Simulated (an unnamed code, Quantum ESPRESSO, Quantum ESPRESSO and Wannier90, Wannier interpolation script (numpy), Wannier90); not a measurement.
# Berry curvature and Hall response of 2H MoCl2 monolayer

Wanted: a Wannier model of 2H MoCl2 monolayer with spin–orbit coupling, checked against the run, and its Hall response.

Main program and level: Quantum ESPRESSO and Wannier90; PBE, plane waves, spinors with spin–orbit coupling; Wannier interpolation.

## Step 1: The structure

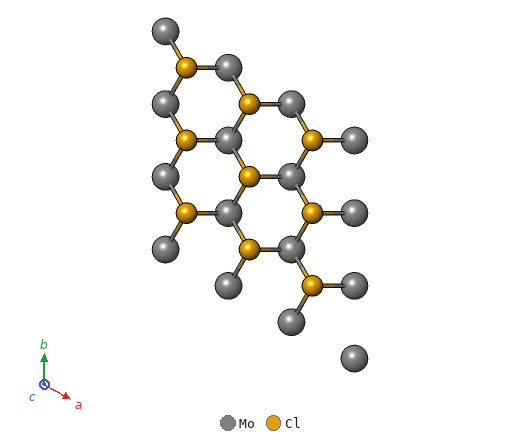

The cell as given, from above (molybdenum grey, chlorine orange). 3×3×1 cells are drawn. Bonds to atoms that aren't drawn are left out. Some periodic images of atoms are drawn too.

The cell holds 3 atoms: 1 Mo and 2 Cl. Cell: a = 3.261 Å, b = 3.261 Å, c = 16.320 Å, α = 90.0°, β = 90.0°, γ = 120.0°. own sheet built from covalent radii, 13 A of vacuum; start for a relaxation. Vacuum lies along c.

Structure file:

```cif
data_structure
_symmetry_space_group_name_H-M 'P 1'
_symmetry_Int_Tables_number 1
_cell_length_a 3.2614
_cell_length_b 3.2614
_cell_length_c 16.3200
_cell_angle_alpha 90.000
_cell_angle_beta 90.000
_cell_angle_gamma 120.000
_cell_volume 150.34
loop_
_atom_site_label
_atom_site_type_symbol
_atom_site_fract_x
_atom_site_fract_y
_atom_site_fract_z
_atom_site_occupancy
Mo1 Mo 0.00000 0.00000 0.50000 1
Cl2 Cl 0.33333 0.66667 0.60158 1
Cl3 Cl 0.33333 0.66667 0.39842 1
```

 

## Step 2: Coarse relaxation

The built sheet is only a guess, so atoms and in-plane cell are relaxed first, cheaply: no spin–orbit coupling and a coarse mesh. The height of the cell is held.

input.yaml

```yaml
crystal:
  lattice:
    - [3.26144, 0.0, 0.0]
    - [-1.63072, 2.82449, 0.0]
    - [0.0, 0.0, 16.32]
  atoms:
    - { symbol: Mo, position: [0.0, 0.0, 0.5], spin: 2.0 }
    - { symbol: Cl, position: [0.33333333, 0.66666667, 0.60158297] }
    - { symbol: Cl, position: [0.33333333, 0.66666667, 0.39841703] }
magnetization:
  spin_polarized: true
kpoints:
  mp_grid: { grid: [6, 6, 1] }
scf:
  occupations: { method: fermi_dirac, width: 0.05 }
  max_iter: 100
hamiltonian:
  xc: pbe
relax:
  adjacent_minimum: "off"
  f_tol: 0.05
  max_steps: 40
  cell: { fix: [c, alpha, beta] }
```

On the command line:

```
> dft run input.yaml --threads 4 --pin off --max-ram 10240MiB --backend cpu --events-out ev --progress --plain --runs-dir out
```

Numbers of over 12 decimals in the logs are rounded to 6 here.

Log:

```text
Engine: dft, aarch64-unknown-linux-gnu
Pseudopotentials: kind: paw
Pseudopotential: Mo, paw, valence charge 14, recommended cutoff 420 eV (normal), Mo.paw
Pseudopotential: Cl, paw, valence charge 7, recommended cutoff 420 eV (normal), Cl.paw
Functional definition: PBE
  parameter kappa = 0.804
  parameter beta = 0.066725
[...]
cell:  # Å, volume = 140.6519 Å³
    - [3.154623, 0, 0]
    - [-1.577311, 2.731983, 0]
    - [0, 0, 16.32]
  atoms:
    - { symbol: Mo, position: [3.700743442989876e-17, 3.2895496857430816e-17, 0.5] }
    - { symbol: Cl, position: [0.333333, 0.666667, 0.608242] }
    - { symbol: Cl, position: [0.333333, 0.666667, 0.391758] }
[key lines of the parts left out:]
SCF converged after 7 iterations
Magnetization: 0.7938 μB (14.3969 up, 13.6031 down)
Free energy (F): -7115.693077 eV
Fermi energy:    2.132048 eV
P = ⅓ Tr σ = 0.0188 GPa (0.188 kbar)
```

It took 8.3 s on 4 threads of Arm Neoverse V1, shared host; peak memory 0.42 GiB; 29 s of CPU time.

Relaxation path:

| step | energy less that of the first step (eV) | largest force component (eV/Å) | pressure (GPa) | volume (Å³) |
| --- | --- | --- | --- | --- |
| 1 | 0.0000 | 0.6058 | 0.24 | 150.34 |
| 2 | -0.0829 | 0.1436 | -0.27 | 138.87 |
| 3 | -0.0864 | 0.0354 | 0.03 | 139.70 |
| 4 | -0.0860 | 0.0744 | 0.06 | 141.74 |
| 5 | -0.0872 | 0.0000 | 0.02 | 140.65 |
| 6* | -0.0869 | 0.0001 | 0.02 | 140.65 |

Relaxation steps marked * repeat the geometry before them on a plane-wave basis chosen anew for their cell, so energy and pressure can jump there. Relaxation step 4 was tried and not accepted.

The run keeps the 12 symmetry operations that it works with, so distortions that break them were not tested.

| cell as run | before | after | change |
| --- | --- | --- | --- |
| a (Å) | 3.261 | 3.155 | -3.3 % |
| b (Å) | 3.261 | 3.155 | -3.3 % |

The atoms that moved most (Å, along periodic axes as changes of fractional coordinates times the final cell, across vacuum about the mean position):

| atom | dx | dy | dz | length |
| --- | --- | --- | --- | --- |
| Cl2 | 0.000 | 0.000 | 0.109 | 0.109 |
| Cl3 | 0.000 | 0.000 | -0.109 | 0.109 |

The relaxed structure:

```cif
data_structure
_symmetry_space_group_name_H-M 'P 1'
_symmetry_Int_Tables_number 1
_cell_length_a 3.1546
_cell_length_b 3.1546
_cell_length_c 16.3200
_cell_angle_alpha 90.000
_cell_angle_beta 90.000
_cell_angle_gamma 120.000
_cell_volume 140.65
loop_
_atom_site_label
_atom_site_type_symbol
_atom_site_fract_x
_atom_site_fract_y
_atom_site_fract_z
_atom_site_occupancy
Mo1 Mo 0.00000 0.00000 0.50000 1
Cl2 Cl 0.33333 0.66667 0.60824 1
Cl3 Cl 0.33333 0.66667 0.39176 1
```

## Step 3: Relaxation

A finer mesh and a tighter force limit finish the relaxation; a new start also renews the basis for the changed cell.

input.yaml, the sections that differ from step 2:

```yaml
crystal:
  lattice:
    - [3.1546225185, 0.0, 0.0]
    - [-1.5773112592, 2.7319832404, 0.0]
    - [0.0, 0.0, 16.32]
  atoms:
    - { symbol: Mo, position: [0.0, 0.0, 0.5], spin: 2.0 }
    - { symbol: Cl, position: [0.3333333333, 0.6666666667, 0.6082419253] }
    - { symbol: Cl, position: [0.3333333333, 0.6666666667, 0.3917580747] }
kpoints:
  mp_grid: { grid: [9, 9, 1] }
relax:
  adjacent_minimum: "off"
  f_tol: 0.01
  max_steps: 60
  cell: { fix: [c, alpha, beta] }
# magnetization, scf, hamiltonian: as in step 2
```

Log:

```text
[...]
Crystal: 3 atoms, lattice volume = 140.652 Å³
Basis set: ecut = 420 eV, 2731 PW (Γ), exchange–correlation on 48×48×240 points (8 copies of the dense FFT grid, shifted against one another)
Bands: 19, of which v1, the nominal top of the filled ones, is band 14 counted from 1 (13 counted from 0)
Symmetry: 12 space group operations
[...]
--- Relaxed structure (2 steps of the walk, 2 accepted, 1 SCFs on fresh bases) ---
[...]
cell:  # Å, volume = 139.1458 Å³
    - [3.137687, -2.8712625000431278e-11, 0.0]
    - [-1.568843, 2.717317, 0.0]
    - [0.0, 0.0, 16.32]
  atoms:
    - { symbol: Mo, position: [0.0, -2.8783559898885975e-17, 0.5] }
    - { symbol: Cl, position: [0.333333, 0.666667, 0.608893] }
    - { symbol: Cl, position: [0.333333, 0.666667, 0.391107] }
[key lines of the parts left out:]
SCF converged after 5 iterations
Magnetization: 0.5437 μB (14.2719 up, 13.7281 down)
Free energy (F): -7115.716568 eV
Fermi energy:    2.187125 eV
P = ⅓ Tr σ = 0.0070 GPa (0.070 kbar)
```

Wall time 6.4 s (4 threads); peak memory 0.44 GiB.

The steps of the relaxation:

| step | energy less that of the first step (eV) | largest force component (eV/Å) | pressure (GPa) | volume (Å³) |
| --- | --- | --- | --- | --- |
| 1 | 0.0000 | 0.0200 | -0.12 | 140.65 |
| 2 | -0.0013 | 0.0018 | 0.01 | 139.15 |
| 3* | -0.0013 | 0.0018 | 0.01 | 139.15 |

Relaxation steps marked * repeat the geometry before them on a plane-wave basis chosen anew for their cell, so energy and pressure can jump there.

Forces are held to the 12 operations that the run works with; a distortion that breaks them can't arise in this run.

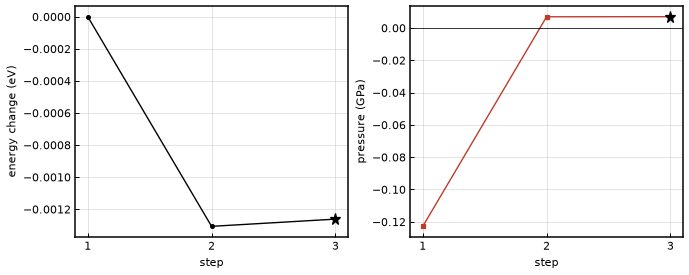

Energy and pressure along the relaxation. Stars mark steps on a basis chosen anew.

| cell as run | before | after | change |
| --- | --- | --- | --- |
| a (Å) | 3.155 | 3.138 | -0.5 % |
| b (Å) | 3.155 | 3.138 | -0.5 % |

The atoms that moved most (Å, along periodic axes as changes of fractional coordinates times the final cell, across vacuum about the mean position):

| atom | dx | dy | dz | length |
| --- | --- | --- | --- | --- |
| Cl3 | 0.000 | 0.000 | -0.011 | 0.011 |
| Cl2 | 0.000 | 0.000 | 0.011 | 0.011 |

The relaxed structure:

```cif
data_structure
_symmetry_space_group_name_H-M 'P 1'
_symmetry_Int_Tables_number 1
_cell_length_a 3.1377
_cell_length_b 3.1377
_cell_length_c 16.3200
_cell_angle_alpha 90.000
_cell_angle_beta 90.000
_cell_angle_gamma 120.000
_cell_volume 139.15
loop_
_atom_site_label
_atom_site_type_symbol
_atom_site_fract_x
_atom_site_fract_y
_atom_site_fract_z
_atom_site_occupancy
Mo1 Mo 0.00000 0.00000 0.50000 1
Cl2 Cl 0.33333 0.66667 0.60889 1
Cl3 Cl 0.33333 0.66667 0.39111 1
```

The net moment goes from 0.79 to 0.54 μB between the two meshes, so the state isn't converged in the mesh.

The relaxations use PAW potentials, the runs below norm-conserving ones.

## Step 4: SCF on spinors

Anomalous and spin Hall currents need spin–orbit coupling here, so the states are spinors from the start. The run fixes the density and the energy scale for the windows of the Wannier step. With the coupling on, the direction of the moments lowers the symmetry and decides which components may be finite.

Starting order: parallel moments, majority spin along (0.00, 0.00, 1.00).

scf.in

```
&control
  calculation = 'scf', prefix = 'w', outdir = './tmp', pseudo_dir = './pseudo'
/
&system
  ibrav = 0, nat = 3, ntyp = 2
  ecutwfc = 54
  occupations = 'smearing', smearing = 'fd', degauss = 0.003675
  nbnd = 39
  noncolin = .true., lspinorb = .true.
  starting_magnetization(1) = 0.214, angle1(1) = 0.0000, angle2(1) = 0.0000
/
&electrons
  conv_thr = 1e-09, mixing_beta = 0.4, mixing_mode = 'plain', electron_maxstep = 100
/
CELL_PARAMETERS angstrom
 3.13768694 -0.00000000 0.00000000
 -1.56884347 2.71731660 0.00000000
 0.00000000 0.00000000 16.32000000
ATOMIC_SPECIES
 Mo 1.0 Mo.upf
 Cl 1.0 Cl.upf
ATOMIC_POSITIONS crystal
 Mo 0.00000000 -0.00000000 0.50000000
 Cl 0.33333333 0.66666667 0.60889304
 Cl 0.33333333 0.66666667 0.39110696
K_POINTS automatic
 6 6 1 0 0 0
```

On the command line:

```
> OMP_NUM_THREADS=1 mpirun -n 4 pw.x -nk 4 -in scf.in > scf.out
```

Log:

```text
[excerpt: banner, timings and solver notes left out]
Program PWSCF v.7.5 starts
     bravais-lattice index     =            0
     lattice parameter (alat)  =       5.9294  a.u.
     unit-cell volume          =     939.0022 (a.u.)^3
     number of atoms/cell      =            3
     number of atomic types    =            2
     number of electrons       =        28.00
     number of Kohn-Sham states=           39
     kinetic-energy cutoff     =      54.0000  Ry
     charge density cutoff     =     216.0000  Ry
     scf convergence threshold =      1.0E-09
     mixing beta               =       0.4000
     number of iterations used =            8  plain     mixing
     Exchange-correlation= PBE
                           (   1   4   3   4   0   0   0)
     Noncollinear calculation with spin-orbit
     celldm(1)=   5.929369  celldm(2)=   0.000000  celldm(3)=   0.000000
     celldm(4)=   0.000000  celldm(5)=   0.000000  celldm(6)=   0.000000
     crystal axes: (cart. coord. in units of alat)
               a(1) = (   1.000000  -0.000000   0.000000 )
               a(2) = (  -0.500000   0.866025   0.000000 )
               a(3) = (   0.000000   0.000000   5.201284 )
     reciprocal axes: (cart. coord. in units 2 pi/alat)
               b(1) = (  1.000000  0.577350 -0.000000 )
               b(2) = (  0.000000  1.154701 -0.000000 )
               b(3) = ( -0.000000 -0.000000  0.192260 )
     PseudoPot. # 1 for Mo read from file:
     ./pseudo/Mo.upf
     Pseudo is Norm-conserving + core correction, Zval = 14.0
     Generated using ONCVPSP code by D. R. Hamann
     PseudoPot. # 2 for Cl read from file:
     ./pseudo/Cl.upf
     Pseudo is Norm-conserving + core correction, Zval =  7.0
     Generated using ONCVPSP code by D. R. Hamann
     atomic species   valence    mass     pseudopotential
     Mo               14.00     1.00000     Mo( 1.00)
     Cl                7.00     1.00000     Cl( 1.00)
     12 Sym. Ops. (no inversion) found
   Cartesian axes
     site n.     atom                  positions (alat units)
         1        Mo     tau(   1) = (   0.0000000   0.0000000   2.6006419  )
         2        Cl     tau(   2) = (  -0.0000000   0.5773503   3.1670255  )
         3        Cl     tau(   3) = (  -0.0000000   0.5773503   2.0342583  )
     number of k points=    10  Fermi-Dirac smearing, width (Ry)=  0.0037
                       cart. coord. in units 2pi/alat
        k(    1) = (   0.0000000   0.0000000   0.0000000), wk =   0.0277778
[... cut ...]
     0.5238   0.6774   2.0573   2.2189   2.4067   2.6630   2.7512   3.0914
     3.6866   3.9450   7.5465   7.6999   7.8908   8.1321   9.8723
          k =-0.1667 0.2887 0.0000 (  6291 PWs)   bands (ev):
   -60.1004 -59.7186 -35.7218 -35.7201 -33.3721 -33.2791 -33.1824 -32.8803
   -15.4892 -15.4421 -15.2953 -15.2554  -4.8259  -4.7179  -4.4772  -4.4028
    -4.2215  -4.1373  -3.7862  -3.6667  -2.6416  -2.6129  -2.4513  -2.3993
    -0.5276  -0.1422   1.1306   1.3842   2.3117   2.5359   2.7170   2.7980
     2.9339   3.1260   6.4395   6.6211   7.2775   7.3439   7.3517
          k =-0.1667 0.4811 0.0000 (  6317 PWs)   bands (ev):
   -60.0849 -59.7029 -35.7701 -35.7482 -33.4053 -33.3590 -33.2049 -32.9779
   -14.9747 -14.9632 -14.9332 -14.9083  -5.5295  -5.4594  -5.2395  -5.1374
    -4.3251  -4.2106  -3.9110  -3.8126  -3.3127  -3.2716  -3.1309  -3.0839
    -0.2538   0.0783   1.9966   2.3197   2.4644   2.7103   3.1560   3.2661
     3.5687   3.6105   6.8014   6.9755   8.2835   8.3976   8.8599
          k =-0.3333 0.5774 0.0000 (  6261 PWs)   bands (ev):
   -60.0786 -59.6966 -35.7845 -35.7530 -33.3978 -33.3593 -33.2361 -33.0294
   -14.8556 -14.8156 -14.7793 -14.7181  -5.3659  -5.2191  -5.0280  -4.9851
    -4.4967  -4.4300  -4.1573  -4.0571  -4.0322  -4.0303  -3.7351  -3.6229
     0.4139   0.7814   2.1133   2.1797   2.4285   2.7165   2.8076   2.9397
     3.6050   4.0314   7.5526   7.6944   7.9896   8.0394   9.8820
     the Fermi energy is     2.2156 ev
!    total energy              =    -206.17130385 Ry
     estimated scf accuracy    <          1.4E-10 Ry
     smearing contrib. (-TS)   =      -0.00187259 Ry
     internal energy E=F+TS    =    -206.16943126 Ry
     The total energy is F=E-TS. E is the sum of the following terms:
     one-electron contribution =    -883.45634198 Ry
     hartree contribution      =     444.56325556 Ry
     xc contribution           =     -38.55349688 Ry
     ewald contribution        =     271.27715205 Ry
     total magnetization       =    -0.00    -0.00     0.65 Bohr mag/cell
     absolute magnetization    =     0.66 Bohr mag/cell
     convergence has been achieved in  16 iterations
     XML data file, charge density, pseudopotentials, collected wavefunctions
     Called by init_run:
     Called by electrons:
     Called by c_bands:
     Called by *egterg:
     Called by h_psi:
     General routines
     Parallel routines
=------------------------------------------------------------------------------=
   JOB DONE.
=------------------------------------------------------------------------------=
=------------------------------------------------------------------------------=
   JOB DONE.
=------------------------------------------------------------------------------=
```

Hardware: 4 MPI ranks.

Read from the output:

- Fermi energy: 2.216 eV
- magnetization: 0, 0, 0.65 μB
- absolute magnetization: 0.66 μB

Spin moment in the sphere by atom:

| atom | x (μB) | y (μB) | z (μB) | size |
| --- | --- | --- | --- | --- |
| Mo1 | 0.000 | 0.000 | 0.459 | 0.459 |
| Cl2 | 0.000 | 0.000 | 0.027 | 0.027 |
| Cl3 | 0.000 | 0.000 | 0.027 | 0.027 |

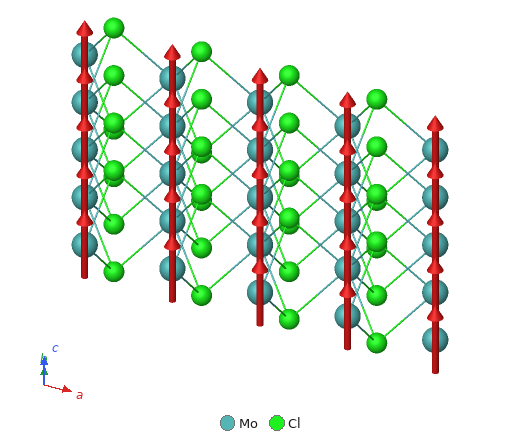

Spin moment in the sphere as arrows, the longest 0.459 μB. Bonds to atoms that aren't drawn are left out. 4×4×1 cells are drawn. Some periodic images of atoms are drawn too.

The largest moment ends at 0.46 μB, far under the largest typed one.

## Step 5: Reference path

A path that lies mostly off the mesh serves as the test of the interpolation.

bands.in

```
&control
  calculation = 'bands', prefix = 'w', outdir = './tmp', pseudo_dir = './pseudo', verbosity = 'low'
/
&system
  ibrav = 0, nat = 3, ntyp = 2
  ecutwfc = 54
  occupations = 'smearing', smearing = 'fd', degauss = 0.003675
  nbnd = 39
  noncolin = .true., lspinorb = .true.
  starting_magnetization(1) = 0.214, angle1(1) = 0.0000, angle2(1) = 0.0000
/
&electrons
  conv_thr = 1e-09, mixing_beta = 0.4, mixing_mode = 'plain', electron_maxstep = 100, diago_full_acc = .true.
/
CELL_PARAMETERS angstrom
 3.13768694 -0.00000000 0.00000000
 -1.56884347 2.71731660 0.00000000
 0.00000000 0.00000000 16.32000000
ATOMIC_SPECIES
 Mo 1.0 Mo.upf
 Cl 1.0 Cl.upf
ATOMIC_POSITIONS crystal
 Mo 0.00000000 -0.00000000 0.50000000
 Cl 0.33333333 0.66666667 0.60889304
 Cl 0.33333333 0.66666667 0.39110696
K_POINTS crystal_b
4
 0.00000000 0.00000000 0.00000000 10
 0.50000000 0.00000000 0.00000000 10
 0.33333333 0.33333333 0.00000000 10
 0.00000000 0.00000000 0.00000000 10
```

On the command line:

```
> OMP_NUM_THREADS=1 mpirun -n 4 pw.x -nk 4 -in bands.in > bands.out
```

Log:

```text
[excerpt: banner, timings and solver notes left out]
[banner, memory and clock lines left out]
     bravais-lattice index     =            0
     lattice parameter (alat)  =       5.9294  a.u.
     unit-cell volume          =     939.0022 (a.u.)^3
     number of atoms/cell      =            3
     number of atomic types    =            2
     number of electrons       =        28.00
     number of Kohn-Sham states=           39
     kinetic-energy cutoff     =      54.0000  Ry
     charge density cutoff     =     216.0000  Ry
     Exchange-correlation= PBE
[...]
2.4451   2.5860   4.8261   4.9776   5.8466   5.8829   5.9400
          k = 0.0000 0.0000 0.0000 (  6211 PWs)   bands (ev):
   -60.1258 -59.7442 -35.6810 -35.6420 -33.3101 -33.1998 -33.0767 -32.7128
   -16.2334 -16.1914 -15.7478 -15.7083  -5.7713  -5.6762  -3.6329  -3.5936
    -2.1333  -2.1119  -2.0201  -1.9908  -1.8128  -1.7159  -1.7143  -1.6164
    -0.7876  -0.4111   1.4824   1.5715   1.7188   1.8229   2.1012   2.2161
     2.4470   2.5540   4.6775   4.8309   5.7715   5.8074   5.8506
     XML data file, pseudopotentials, collected wavefunctions
```

Hardware: 4 MPI ranks.

## Step 6: States on the Wannier mesh

This interface needs every point of a uniform mesh, without symmetry, and many empty states for the outer window.

nscf.in

```
&control
  calculation = 'nscf', prefix = 'w', outdir = './tmp', pseudo_dir = './pseudo', verbosity = 'low'
/
&system
  ibrav = 0, nat = 3, ntyp = 2
  ecutwfc = 54
  occupations = 'smearing', smearing = 'fd', degauss = 0.003675
  nbnd = 102
  noncolin = .true., lspinorb = .true.
  starting_magnetization(1) = 0.214, angle1(1) = 0.0000, angle2(1) = 0.0000
  nosym = .true., noinv = .true.
/
&electrons
  conv_thr = 1e-09, mixing_beta = 0.4, mixing_mode = 'plain', electron_maxstep = 100, diago_full_acc = .true.
/
CELL_PARAMETERS angstrom
 3.13768694 -0.00000000 0.00000000
 -1.56884347 2.71731660 0.00000000
 0.00000000 0.00000000 16.32000000
ATOMIC_SPECIES
 Mo 1.0 Mo.upf
 Cl 1.0 Cl.upf
ATOMIC_POSITIONS crystal
 Mo 0.00000000 -0.00000000 0.50000000
 Cl 0.33333333 0.66666667 0.60889304
 Cl 0.33333333 0.66666667 0.39110696
K_POINTS crystal
25
 0.0000000000 0.0000000000 0.0000000000 0.04000000
 0.0000000000 0.2000000000 0.0000000000 0.04000000
 0.0000000000 0.4000000000 0.0000000000 0.04000000
 ... (the rest of the uniform mesh)
```

On the command line:

```
> OMP_NUM_THREADS=1 mpirun -n 4 pw.x -nk 4 -in nscf.in > nscf.out
```

Log:

```text
[excerpt: banner, timings and solver notes left out]
[banner, memory and clock lines left out]
     bravais-lattice index     =            0
     lattice parameter (alat)  =       5.9294  a.u.
     unit-cell volume          =     939.0022 (a.u.)^3
     number of atoms/cell      =            3
     number of atomic types    =            2
     number of electrons       =        28.00
     number of Kohn-Sham states=          102
     kinetic-energy cutoff     =      54.0000  Ry
     charge density cutoff     =     216.0000  Ry
[...]
15.5438  15.5808  16.3211  16.3488  16.6712  16.7127  16.7809  16.8063
    17.1081  17.1485  17.8330  17.8464  18.0734  18.1164  18.3764  18.4017
    19.1603  19.2473  19.7756  19.8129  19.8640  19.9953  20.0579  20.0837
    20.3512  20.3993  21.3808  21.4750  21.6984  21.7811  22.6562  22.7219
    22.7467  22.8176  23.6832  23.7374  23.8844  23.9731
     the Fermi energy is     2.2528 ev
     (compare with:     2.2156 eV, computed in scf)
     XML data file, pseudopotentials, collected wavefunctions
```

[end of part 1 of 3]

[Logs and program files are shortened in this print: banners, set-up blocks, solver, clock and traceback lines can be left out without a mark of their own.]

[Logs are printed without paths, hosts, clocks, repeated set-up lines and the standing remarks that a program may print on its own settings, such as how far it seeks lower states.]

[Hosts, paths, dates, database ids (printed as entryN), source tags and the programs' standing remarks are cut or masked in the printed files.]

[Where a cell is said to come from a database of computed structures, the database is the Materials Project.]

[Lattice constants of own cells that a recipe calls measured were typed without a cited source.]
